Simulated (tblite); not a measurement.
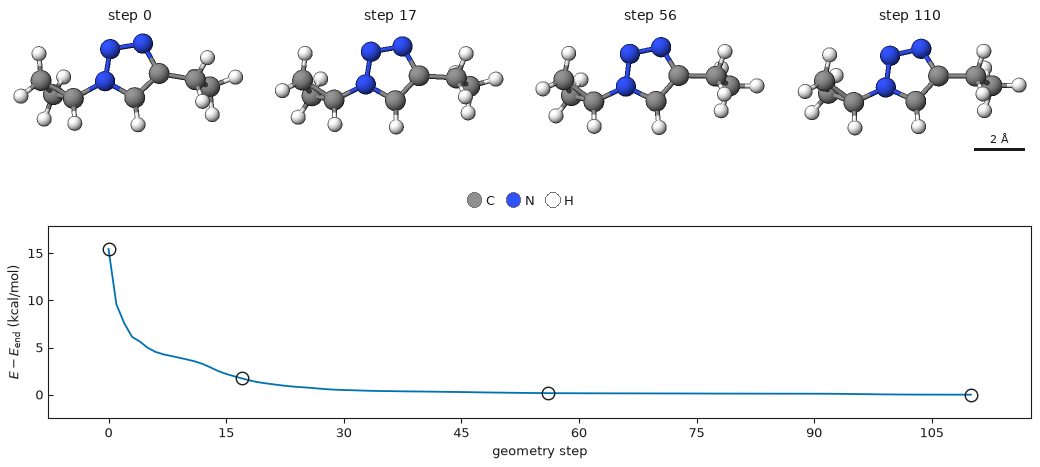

Frames of a relaxation of C7H11N3, marked on the history of the run. The picture is a ball-and-stick view, seen at a tilt.

Computed with GFN2-xTB geometry optimisation, gas phase (tblite). 

Question: Describe the path.

Answer: The energy falls by 15.4 kcal/mol in 110 geometry steps. The largest moves after the best rigid fit, 0.56 Å, are those of H atoms. By element the largest moves are H 0.56 Å, N 0.47 Å, C 0.26 Å. Some distances before and after: N–N 1.329 → 1.280 Å, C–H 1.126 → 1.079 Å, C–H 1.104 → 1.070 Å, C–N 1.449 → 1.419 Å. Among the angles between lasting bonds that change: N–C–C 111.3° → 118.5°, C–C–H 111.5° → 118.2°, C–C–H 123.2° → 116.4°. Among other motions, torsion angles change about C–C by about 35°, C–N by about 25°. The run took 1.3 s on 1 thread of Arm Neoverse N1 (shared host). From step 0 to 17: an H atom moves most (0.28 Å), energy −13.7 kcal/mol. From step 17 to 56: H atoms move most (0.30 Å), energy −1.57 kcal/mol. From step 56 to 110: an N atom moves most (0.36 Å), energy −0.16 kcal/mol.

```
step  E − E(0), kcal/mol
   0                0.00
   1               -5.86
   2               -7.86
   3               -9.31
   4               -9.82
   5              -10.47
   6              -10.91
   7              -11.17
   8              -11.34
   9              -11.52
  10              -11.71
  15              -13.24
  21              -14.34
  26              -14.73
  31              -14.97
  36              -15.07
  42              -15.13
  47              -15.19
  52              -15.24
  57              -15.28
  63              -15.30
  68              -15.31
  73              -15.31
  78              -15.33
  84              -15.33
  89              -15.34
  94              -15.36
  99              -15.41
 105              -15.44
 110              -15.44
```
